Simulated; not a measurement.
# Majority and minority states of MXene Ti₃N₂F₂

MXene Ti₃N₂F₂; a = 3.025 Å in the plane. Computed with r²SCAN (a plane-wave cutoff of 500 eV and 18 × 18 × 1 k-points). Moments: Ti 0.4 and −0.1 μB, where a minus sign marks those against the net moment; whether another order lies lower isn't shown here. The curves are smoothed (Gaussian, σ = 0.1 eV).

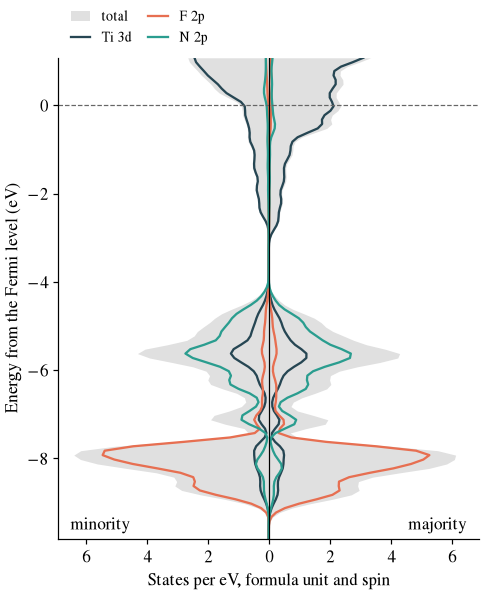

The net spin moment, the surplus of filled majority states, is 1.16 μB per formula unit. At the Fermi level the two spins have 2.3 (majority) and 0.94 (minority) states per eV and formula unit. Majority states prevail there. Another magnetic order would change the states at the Fermi level.

Run time: 54 s on 8 threads of Arm Neoverse N1, shared host (SCF, states at listed k-points, fields at the nuclei and DOS, r2SCAN, spin-polarised, Ti3N2F2, 7 atoms, k-mesh 18×18×1, cutoff 500 eV).
